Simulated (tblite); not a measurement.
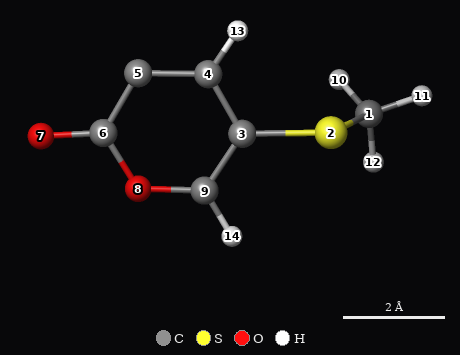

This is the input geometry for a relaxation of C₆H₅O₂S (multiplicity 2). Style: ball-and-stick. Shown at a tilt.

These are results of GFN2-xTB geometry optimisation, gas phase (tblite 0.8.0), not measurements.

```xyz
14

C     2.7421    0.0859   -0.2227
S     1.5236   -0.5260    0.9430
C    -0.1521   -0.2564    0.4630
C    -0.7665    0.9288    0.8470
C    -2.0918    1.1727    0.4951
C    -2.7710    0.2169   -0.2805
O    -3.9478    0.3680   -0.6518
O    -2.1375   -0.8984   -0.6343
C    -0.8883   -1.1503   -0.2930
H     2.4248    0.9863   -0.7802
H     3.7456    0.2374    0.2344
H     2.9067   -0.7102   -0.9950
H    -0.1978    1.6051    1.4463
H    -0.3907   -2.0602   -0.5936
```

Where does the relaxation end?

Answer. The atom that moves furthest after the best rigid fit is H12 (1.05 Å). By element the largest moves are H 1.05 Å, C 0.43 Å, S 0.38 Å, O 0.22 Å. Among the contacts that change: C6–O8 1.331 → 1.414 Å, C4–C5 1.393 → 1.324 Å, C3–C4 1.389 → 1.449 Å, C6–O7 1.243 → 1.195 Å. Bond angles that change, for instance: C1–S2–C3 114.6° → 99.5°, O8–C9–H14 121.7° → 112.9°, C5–C6–O7 122.6° → 130.8°. Among other motions, torsion angles change about S2–C3 by about 30°, C1–S2 by about 30°. After 103 geometry steps the energy has fallen by 72.4 kJ/mol. The run took 0.61 s on 1 thread of Arm Neoverse V2, on a shared host.

The structure at the end:

```xyz
14

C     2.5648    0.2383   -0.1469
S     1.5881   -0.8999    0.8879
C    -0.0328   -0.4266    0.3901
C    -0.5227    0.9241    0.5750
C    -1.7694    1.1874    0.2162
C    -2.7048    0.2659   -0.3475
O    -3.8304    0.4233   -0.7161
O    -2.1562   -1.0332   -0.4581
C    -0.9079   -1.3220   -0.1207
H     2.4012    1.2628    0.1723
H     3.6046   -0.0336   -0.0002
H     2.2860    0.1084   -1.1875
H     0.1314    1.6632    1.0109
H    -0.6526   -2.3584   -0.2976
```

The end point in the same view:

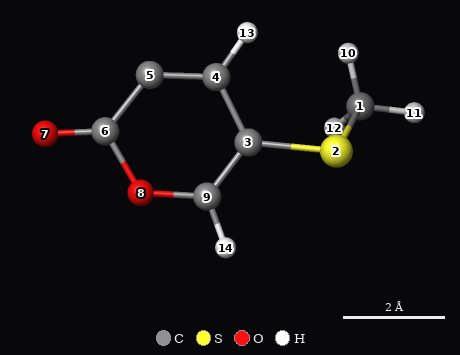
